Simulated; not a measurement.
# PtTe₂: electron bands

A single layer of PtTe₂ with a hexagonal cell, 2.8 Å from its lowest to its highest nuclei; a = 4.027 Å in the plane. The bands below were calculated with the HSE06 functional (a plane-wave cutoff of 420 eV and 6 × 6 × 1 k-points). Dots are the computed points. Zero is the top of the valence band.

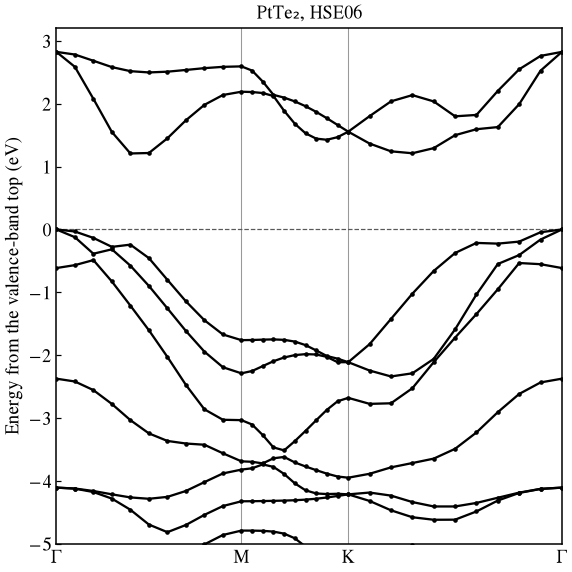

Along this path the valence-band top lies at Γ and the conduction-band bottom between Γ and M (about 40 % of the way from Γ). The gap between them is 1.21 eV and indirect; the smallest vertical gap is 1.45 eV, between Γ and M (about 40 % of the way from Γ). Another minimum, between K and Γ (about 30 % of the way from K), lies only 3 meV higher. Spin–orbit coupling is left out.

Run time: 3 min on 12 threads of Arm Neoverse V2, shared host (SCF and bands, HSE06, Te2Pt, 3 atoms, k-mesh 6×6×1, cutoff 420 eV).
